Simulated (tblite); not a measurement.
# Geometry relaxation of C$_{2}$H$_{7}$F$_{3}$OSi$_{2}$ (part 3 of 4)

Continued. System: C$_{2}$H$_{7}$F$_{3}$OSi$_{2}$. Method: GFN2-xTB geometry optimisation, gas phase (tblite 0.8.0). 

Geometry of the input (Å):
```
C  -1.0414  1.7111  -0.4280
Si -0.2253  0.0374  -0.3499
O  0.7599  -0.1083  1.0532
Si 2.3915  -0.4069  0.7205
C  -1.6160  -1.2060  -0.1142
F  -2.4226  -0.6973  0.8935
F  -2.3913  -1.3050  -1.2660
F  -1.0363  -2.4065  0.2316
H  -2.1370  1.6288  -0.2422
H  -0.6503  2.3274  0.4175
H  -0.8638  2.1923  -1.4013
H  0.4983  -0.2046  -1.5867
H  2.6285  -1.6786  0.0403
H  3.0502  0.6430  -0.0404
H  3.0513  -0.5188  2.0502
```

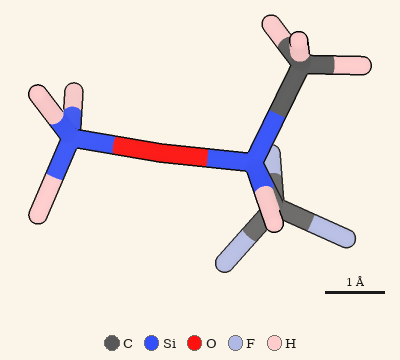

Figure 1. The geometry at step 83 of the log (stick view, seen at a tilt).

**Trajectory as extended XYZ, continued**
```
15
Properties=species:S:1:pos:R:3:forces:R:3 step=65 energy=-807.85217
C    -0.9845    1.7791   -0.3482    0.0070   0.0280   0.0080
Si   -0.2938    0.0858   -0.8344   -0.0350   0.0650   0.0150
O     1.1583   -0.2083   -0.2213   -0.0130   0.0130   0.0230
Si    2.4369   -0.4312    0.7811    0.0130  -0.0250   0.0060
C    -1.4888   -1.2263   -0.0228   -0.0410  -0.0320   0.0010
F    -2.0195   -0.8145    1.1506    0.0270  -0.0160   0.0070
F    -2.5468   -1.5127   -0.8146   -0.0100   0.0100   0.0030
F    -0.8981   -2.4097    0.2366    0.0190   0.0020   0.0130
H    -2.0678    1.7654   -0.2483    0.0490  -0.0070  -0.0250
H    -0.5698    2.1100    0.6031   -0.0280  -0.0250  -0.0250
H    -0.7328    2.5312   -1.0907   -0.0010  -0.0090   0.0200
H    -0.2392   -0.2437   -2.2503    0.0110  -0.0220  -0.0370
H     2.9195   -1.7776    0.4931   -0.0100   0.0300  -0.0020
H     3.3666    0.6278    0.3940    0.0090  -0.0080  -0.0010
H     1.9553   -0.2674    2.1502    0.0030  -0.0040  -0.0050
15
Properties=species:S:1:pos:R:3:forces:R:3 step=67 energy=-807.85318
C    -0.9810    1.7775   -0.3499    0.0020   0.0150  -0.0070
Si   -0.2951    0.0864   -0.8378   -0.0220   0.0060  -0.0060
O     1.1620   -0.1939   -0.2302   -0.0100  -0.0040   0.0070
Si    2.4328   -0.4294    0.7804   -0.0120   0.0050   0.0040
C    -1.4835   -1.2294   -0.0179   -0.0140  -0.0010  -0.0080
F    -2.0008   -0.8210    1.1630    0.0370  -0.0260   0.0030
F    -2.5507   -1.5096   -0.7990   -0.0090  -0.0010   0.0000
F    -0.8901   -2.4144    0.2293    0.0030   0.0110   0.0150
H    -2.0646    1.7667   -0.2679    0.0100   0.0180  -0.0190
H    -0.5785    2.0971    0.6090   -0.0200  -0.0010   0.0050
H    -0.7111    2.5293   -1.0851   -0.0090   0.0250   0.0160
H    -0.2549   -0.2390   -2.2564    0.0230  -0.0290  -0.0080
H     2.9042   -1.7786    0.4909    0.0030   0.0220   0.0010
H     3.3705    0.6280    0.4060    0.0040  -0.0250  -0.0040
H     1.9362   -0.2616    2.1437    0.0140  -0.0140   0.0000
15
Properties=species:S:1:pos:R:3:forces:R:3 step=69 energy=-807.85369
C    -0.9782    1.7768   -0.3506   -0.0080   0.0050  -0.0120
Si   -0.2971    0.0867   -0.8431    0.0150  -0.0250  -0.0200
O     1.1638   -0.1893   -0.2412   -0.0140  -0.0040  -0.0030
Si    2.4265   -0.4280    0.7791   -0.0230   0.0180  -0.0010
C    -1.4784   -1.2310   -0.0153    0.0200   0.0120  -0.0080
F    -1.9811   -0.8242    1.1718    0.0100  -0.0120   0.0100
F    -2.5524   -1.5074   -0.7876   -0.0180  -0.0140   0.0110
F    -0.8838   -2.4167    0.2269    0.0010   0.0050  -0.0080
H    -2.0616    1.7690   -0.2804   -0.0270   0.0240  -0.0140
H    -0.5851    2.0880    0.6139   -0.0080   0.0070   0.0260
H    -0.6987    2.5312   -1.0783    0.0020   0.0460   0.0000
H    -0.2641   -0.2377   -2.2633    0.0240  -0.0270   0.0150
H     2.8950   -1.7775    0.4935    0.0130  -0.0030  -0.0040
H     3.3711    0.6263    0.4152    0.0050  -0.0180  -0.0120
H     1.9197   -0.2583    2.1375    0.0090  -0.0140   0.0190
15
Properties=species:S:1:pos:R:3:forces:R:3 step=72 energy=-807.85547
C    -0.9720    1.7808   -0.3559   -0.0370   0.0070  -0.0010
Si   -0.3006    0.0881   -0.8542    0.0270   0.0010  -0.0110
O     1.1717   -0.1705   -0.2730   -0.0090  -0.0100   0.0070
Si    2.4073   -0.4223    0.7769   -0.0140  -0.0160  -0.0060
C    -1.4630   -1.2352   -0.0065    0.0300   0.0010   0.0360
F    -1.9266   -0.8465    1.2019   -0.0350   0.0580   0.0050
F    -2.5596   -1.4997   -0.7517    0.0170  -0.0240   0.0450
F    -0.8641   -2.4234    0.2134    0.0080  -0.0150  -0.0860
H    -2.0574    1.7827   -0.3292   -0.0350   0.0380   0.0030
H    -0.6134    2.0671    0.6314   -0.0240  -0.0060  -0.0230
H    -0.6598    2.5487   -1.0570    0.0180   0.0060   0.0180
H    -0.2825   -0.2497   -2.2706    0.0200  -0.0210  -0.0010
H     2.8678   -1.7745    0.4945    0.0190  -0.0220   0.0030
H     3.3739    0.6168    0.4332    0.0070   0.0100  -0.0140
H     1.8740   -0.2545    2.1249    0.0090  -0.0060   0.0240
15
Properties=species:S:1:pos:R:3:forces:R:3 step=74 energy=-807.85697
C    -0.9738    1.7878   -0.3613   -0.0420  -0.0010  -0.0020
Si   -0.3015    0.0908   -0.8515   -0.0380   0.0430   0.0070
O     1.1715   -0.1548   -0.2700   -0.0030  -0.0150   0.0220
Si    2.4031   -0.4206    0.7789    0.0330  -0.0400  -0.0110
C    -1.4607   -1.2360   -0.0014   -0.0060  -0.0090   0.0390
F    -1.9167   -0.8646    1.2156   -0.0060   0.0680  -0.0070
F    -2.5648   -1.4974   -0.7382    0.0440  -0.0060   0.0380
F    -0.8562   -2.4251    0.1977    0.0130  -0.0150  -0.0750
H    -2.0603    1.7948   -0.3584   -0.0070   0.0410   0.0070
H    -0.6342    2.0646    0.6365   -0.0390  -0.0110  -0.0520
H    -0.6428    2.5612   -1.0496    0.0110  -0.0410   0.0370
H    -0.2752   -0.2687   -2.2606    0.0080  -0.0100  -0.0410
H     2.8576   -1.7728    0.4834    0.0130  -0.0220   0.0180
H     3.3772    0.6093    0.4279    0.0010   0.0170   0.0090
H     1.8723   -0.2605    2.1291    0.0160   0.0000   0.0100
15
Properties=species:S:1:pos:R:3:forces:R:3 step=76 energy=-807.85907
C    -0.9801    1.7902   -0.3661   -0.0310   0.0180  -0.0030
Si   -0.3050    0.0933   -0.8508   -0.0410   0.0170   0.0070
O     1.1640   -0.1447   -0.2557   -0.0040  -0.0150   0.0240
Si    2.4028   -0.4221    0.7809    0.0590  -0.0100  -0.0220
C    -1.4614   -1.2355    0.0024   -0.0320   0.0050  -0.0190
F    -1.9148   -0.8665    1.2224    0.0580  -0.0140  -0.0490
F    -2.5687   -1.5005   -0.7287    0.0280   0.0260   0.0280
F    -0.8507   -2.4251    0.1805   -0.0010   0.0210   0.0230
H    -2.0666    1.8070   -0.3742    0.0080   0.0310  -0.0090
H    -0.6492    2.0609    0.6359   -0.0380  -0.0100  -0.0290
H    -0.6317    2.5642   -1.0451   -0.0080  -0.0410   0.0240
H    -0.2625   -0.2791   -2.2575   -0.0050   0.0050  -0.0170
H     2.8530   -1.7727    0.4740    0.0110  -0.0340   0.0190
H     3.3799    0.6048    0.4225   -0.0190   0.0010   0.0220
H     1.8864   -0.2663    2.1375    0.0140   0.0010   0.0010
15
Properties=species:S:1:pos:R:3:forces:R:3 step=78 energy=-807.86111
C    -0.9858    1.7922   -0.3749   -0.0380   0.0430  -0.0010
Si   -0.3143    0.0953   -0.8586    0.0320  -0.0150   0.0130
O     1.1535   -0.1233   -0.2493    0.0000  -0.0130   0.0100
Si    2.3941   -0.4205    0.7803    0.0280  -0.0060  -0.0150
C    -1.4528   -1.2389    0.0081   -0.0040   0.0060  -0.0450
F    -1.8733   -0.8757    1.2413    0.0600  -0.0460  -0.0470
F    -2.5769   -1.4998   -0.6959   -0.0150   0.0290   0.0130
F    -0.8375   -2.4311    0.1577   -0.0080   0.0480   0.0560
H    -2.0707    1.8327   -0.4189    0.0100   0.0160  -0.0190
H    -0.6838    2.0405    0.6416   -0.0380  -0.0060  -0.0080
H    -0.5965    2.5695   -1.0269   -0.0190  -0.0320   0.0070
H    -0.2608   -0.2877   -2.2640   -0.0160   0.0180   0.0210
H     2.8286   -1.7722    0.4635    0.0220  -0.0660   0.0120
H     3.3850    0.5953    0.4337   -0.0150   0.0220  -0.0010
H     1.8869   -0.2682    2.1404    0.0000   0.0000   0.0050
15
Properties=species:S:1:pos:R:3:forces:R:3 step=81 energy=-807.86371
C    -0.9971    1.7977   -0.3901    0.0150  -0.0530   0.0060
Si   -0.3241    0.0986   -0.8718    0.0740   0.0490   0.0020
O     1.1486   -0.0938   -0.2622    0.0210  -0.0110   0.0090
Si    2.3773   -0.4218    0.7747   -0.0620  -0.0510   0.0490
C    -1.4282   -1.2428    0.0146    0.0480   0.0000   0.0240
F    -1.7714   -0.9010    1.2739   -0.0330   0.0660   0.0910
F    -2.5893   -1.4872   -0.6263   -0.0700  -0.0100  -0.0400
F    -0.8108   -2.4367    0.1261    0.0320  -0.0480  -0.0490
H    -2.0716    1.8829   -0.5079   -0.0480  -0.0250  -0.0450
H    -0.7604    2.0020    0.6511   -0.0260   0.0160   0.0710
H    -0.5328    2.5774   -0.9828    0.0100   0.0370  -0.0590
H    -0.2704   -0.2998   -2.2725   -0.0170   0.0290   0.0060
H     2.7817   -1.7847    0.4574    0.0300  -0.0200   0.0100
H     3.3833    0.5858    0.4598    0.0160   0.0330  -0.0430
H     1.8607   -0.2686    2.1341    0.0090  -0.0130  -0.0340
15
Properties=species:S:1:pos:R:3:forces:R:3 step=83 energy=-807.86556
C    -0.9962    1.7986   -0.3915    0.0060   0.0200   0.0150
Si   -0.3204    0.1019   -0.8753    0.0170   0.0210  -0.0020
O     1.1568   -0.0912   -0.2797    0.0150  -0.0120   0.0070
Si    2.3686   -0.4249    0.7743   -0.0030  -0.0150   0.0230
C    -1.4187   -1.2405    0.0218    0.0070  -0.0080   0.0170
F    -1.7482   -0.9045    1.2888    0.0030   0.0140  -0.0030
F    -2.5890   -1.4818   -0.6083    0.0030   0.0050   0.0130
F    -0.7976   -2.4356    0.1143   -0.0150   0.0070  -0.0160
H    -2.0706    1.8857   -0.5280    0.0350  -0.0180  -0.0330
H    -0.7766    1.9940    0.6575   -0.0460   0.0100  -0.0040
H    -0.5175    2.5830   -0.9719   -0.0420  -0.0270  -0.0020
H    -0.2765   -0.3050   -2.2734   -0.0160   0.0340  -0.0010
H     2.7733   -1.7897    0.4628    0.0280  -0.0050   0.0160
H     3.3761    0.5863    0.4620   -0.0070  -0.0130  -0.0140
H     1.8319   -0.2682    2.1246    0.0170  -0.0140  -0.0150
15
Properties=species:S:1:pos:R:3:forces:R:3 step=85 energy=-807.86661
C    -0.9991    1.8004   -0.3937   -0.0040   0.0060   0.0060
Si   -0.3170    0.1070   -0.8776   -0.0140  -0.0220  -0.0120
O     1.1628   -0.0923   -0.2912   -0.0070  -0.0030  -0.0110
Si    2.3628   -0.4316    0.7738    0.0230   0.0100   0.0020
C    -1.4071   -1.2372    0.0270   -0.0030   0.0100  -0.0060
F    -1.7165   -0.9062    1.3001    0.0040   0.0010   0.0050
F    -2.5878   -1.4739   -0.5861    0.0140   0.0050   0.0180
F    -0.7853   -2.4330    0.1020   -0.0220   0.0000  -0.0010
H    -2.0698    1.8937   -0.5542    0.0390  -0.0310  -0.0310
H    -0.8035    1.9858    0.6613   -0.0360   0.0200   0.0130
H    -0.5051    2.5860   -0.9578   -0.0260   0.0030  -0.0080
H    -0.2808   -0.3081   -2.2733   -0.0120   0.0440  -0.0120
H     2.7671   -1.7993    0.4698    0.0250   0.0190   0.0160
H     3.3657    0.5865    0.4628   -0.0030  -0.0460   0.0050
H     1.8091   -0.2701    2.1152    0.0220  -0.0170   0.0150
15
Properties=species:S:1:pos:R:3:forces:R:3 step=88 energy=-807.86900
C    -1.0088    1.8066   -0.4018   -0.0490  -0.0370  -0.0420
Si   -0.3188    0.1146   -0.8838    0.0310  -0.0280   0.0460
O     1.1582   -0.0844   -0.2855   -0.0170  -0.0040  -0.0370
Si    2.3590   -0.4428    0.7752   -0.0280   0.0070  -0.0420
C    -1.3902   -1.2348    0.0323    0.0150   0.0010  -0.0040
F    -1.6495   -0.9130    1.3176   -0.0040   0.0110   0.0710
F    -2.5926   -1.4631   -0.5350   -0.0520   0.0130  -0.0350
F    -0.7737   -2.4350    0.0744    0.0090  -0.0100   0.0000
H    -2.0651    1.9187   -0.6276   -0.0130  -0.0770  -0.0030
H    -0.8776    1.9710    0.6662   -0.0100   0.0370  -0.0030
H    -0.4847    2.5949   -0.9306    0.0630   0.0460   0.0130
H    -0.2896   -0.3034   -2.2783    0.0050   0.0470  -0.0190
H     2.7616   -1.8124    0.4745    0.0090   0.0320   0.0000
H     3.3632    0.5716    0.4674    0.0350  -0.0210  -0.0080
H     1.8041   -0.2807    2.1131    0.0060  -0.0170   0.0630
15
Properties=species:S:1:pos:R:3:forces:R:3 step=90 energy=-807.87192
C    -1.0161    1.8109   -0.4104   -0.0390   0.0140  -0.0550
Si   -0.3215    0.1159   -0.8775    0.0140   0.0400   0.0510
O     1.1524   -0.0629   -0.2671    0.0150  -0.0380  -0.0050
Si    2.3606   -0.4453    0.7778   -0.0230  -0.0010  -0.0090
C    -1.3895   -1.2384    0.0372    0.0070  -0.0260   0.0380
F    -1.6222   -0.9295    1.3328    0.0140  -0.0110   0.0020
F    -2.6040   -1.4573   -0.5076   -0.0260   0.0380  -0.0320
F    -0.7775   -2.4430    0.0525   -0.0010   0.0290   0.0130
H    -2.0588    1.9273   -0.6905   -0.0340  -0.0680   0.0330
H    -0.9350    1.9737    0.6650   -0.0150   0.0220  -0.0910
H    -0.4679    2.6010   -0.9169    0.0490  -0.0260   0.0730
H    -0.2903   -0.2910   -2.2757    0.0140   0.0230  -0.0050
H     2.7548   -1.8133    0.4617   -0.0060   0.0110  -0.0050
H     3.3766    0.5543    0.4661    0.0340   0.0090  -0.0160
H     1.8339   -0.2943    2.1308   -0.0040  -0.0140   0.0070
15
Properties=species:S:1:pos:R:3:forces:R:3 step=92 energy=-807.87457
C    -1.0268    1.8154   -0.4194   -0.0600   0.0410  -0.0260
Si   -0.3202    0.1199   -0.8571   -0.0280   0.0320  -0.0330
O     1.1527   -0.0446   -0.2451   -0.0070  -0.0440   0.0140
Si    2.3669   -0.4495    0.7802    0.0510  -0.0040   0.0440
C    -1.3916   -1.2408    0.0448    0.0030  -0.0040   0.0200
F    -1.6137   -0.9510    1.3469    0.0170  -0.0330  -0.0210
F    -2.6118   -1.4423   -0.4968    0.0190   0.0360  -0.0060
F    -0.7847   -2.4481    0.0333   -0.0240   0.0350   0.0310
H    -2.0582    1.9239   -0.7464    0.0210  -0.0270   0.0570
H    -0.9902    1.9918    0.6571   -0.0240  -0.0070  -0.1180
H    -0.4527    2.5993   -0.9079    0.0010  -0.0300   0.0650
H    -0.2813   -0.2794   -2.2589    0.0130   0.0080   0.0180
H     2.7487   -1.8155    0.4451   -0.0070  -0.0150  -0.0070
H     3.3861    0.5417    0.4534    0.0370   0.0170  -0.0010
H     1.8725   -0.3127    2.1487   -0.0120  -0.0050  -0.0370
15
Properties=species:S:1:pos:R:3:forces:R:3 step=95 energy=-807.87753
C    -1.0477    1.8252   -0.4352   -0.0480   0.0070  -0.0170
Si   -0.3211    0.1302   -0.8387    0.0050  -0.0130  -0.0210
O     1.1403   -0.0350   -0.1985   -0.0110  -0.0240   0.0020
Si    2.3835   -0.4615    0.7837    0.0270   0.0010   0.0080
C    -1.3907   -1.2391    0.0490    0.0010   0.0140   0.0190
F    -1.5918   -0.9712    1.3580   -0.0070  -0.0130   0.0230
F    -2.6193   -1.4229   -0.4792    0.0130   0.0230  -0.0090
F    -0.7911   -2.4488    0.0110   -0.0180   0.0090   0.0070
H    -2.0640    1.9293   -0.8098    0.0710   0.0030   0.0260
H    -1.0665    2.0077    0.6384   -0.0130  -0.0240  -0.0320
H    -0.4410    2.6041   -0.8896   -0.0490  -0.0030   0.0130
H    -0.2640   -0.2732   -2.2383    0.0190   0.0070  -0.0010
H     2.7524   -1.8275    0.4301   -0.0150   0.0030  -0.0140
H     3.3977    0.5283    0.4349    0.0350   0.0050   0.0080
H     1.9190   -0.3376    2.1622   -0.0110   0.0030  -0.0100
15
Properties=species:S:1:pos:R:3:forces:R:3 step=97 energy=-807.87816
C    -1.0530    1.8280   -0.4403   -0.0040  -0.0210   0.0090
Si   -0.3206    0.1322   -0.8338    0.0130  -0.0070   0.0120
O     1.1346   -0.0354   -0.1800    0.0060  -0.0160  -0.0030
Si    2.3911   -0.4644    0.7854    0.0060   0.0070  -0.0140
C    -1.3922   -1.2386    0.0496    0.0050   0.0100   0.0200
F    -1.5918   -0.9761    1.3597   -0.0160   0.0000   0.0290
F    -2.6208   -1.4178   -0.4796   -0.0040   0.0260  -0.0090
F    -0.7968   -2.4502    0.0081   -0.0040   0.0070  -0.0050
H    -2.0647    1.9288   -0.8218    0.0070   0.0080  -0.0180
H    -1.0847    2.0136    0.6313   -0.0010  -0.0320   0.0120
H    -0.4445    2.6087   -0.8873   -0.0330   0.0050  -0.0130
H    -0.2579   -0.2712   -2.2325    0.0230   0.0020  -0.0150
H     2.7569   -1.8294    0.4243   -0.0160   0.0040  -0.0140
H     3.4048    0.5241    0.4285    0.0210   0.0000   0.0110
H     1.9351   -0.3445    2.1665   -0.0050   0.0060  -0.0010
15
Properties=species:S:1:pos:R:3:forces:R:3 step=99 energy=-807.87901
C    -1.0618    1.8304   -0.4472    0.0080  -0.0050   0.0020
Si   -0.3184    0.1342   -0.8183    0.0040   0.0090   0.0200
O     1.1298   -0.0285   -0.1494    0.0220  -0.0040   0.0040
Si    2.4050   -0.4666    0.7874   -0.0060   0.0000  -0.0280
C    -1.3967   -1.2384    0.0553   -0.0070  -0.0070   0.0140
F    -1.5993   -0.9929    1.3687   -0.0140   0.0040  -0.0150
F    -2.6246   -1.4029   -0.4825    0.0160   0.0250   0.0170
F    -0.8088   -2.4536   -0.0004   -0.0110   0.0260  -0.0040
H    -2.0638    1.9261   -0.8534   -0.0170   0.0000  -0.0190
H    -1.1197    2.0252    0.6213    0.0040  -0.0390   0.0240
H    -0.4480    2.6115   -0.8867   -0.0200  -0.0060  -0.0080
H    -0.2440   -0.2654   -2.2176    0.0230  -0.0110  -0.0150
H     2.7557   -1.8301    0.4072   -0.0060  -0.0030  -0.0100
H     3.4204    0.5164    0.4179    0.0050  -0.0010   0.0160
H     1.9697   -0.3575    2.1759    0.0010   0.0140   0.0010
```

Run time: the GFN2-xTB geometry optimisation behind this (15 atoms in its input) needed 0.78 s of wall time on one thread of Arm Neoverse V2, with a peak memory of 0.18 GiB. The host was shared with other jobs.
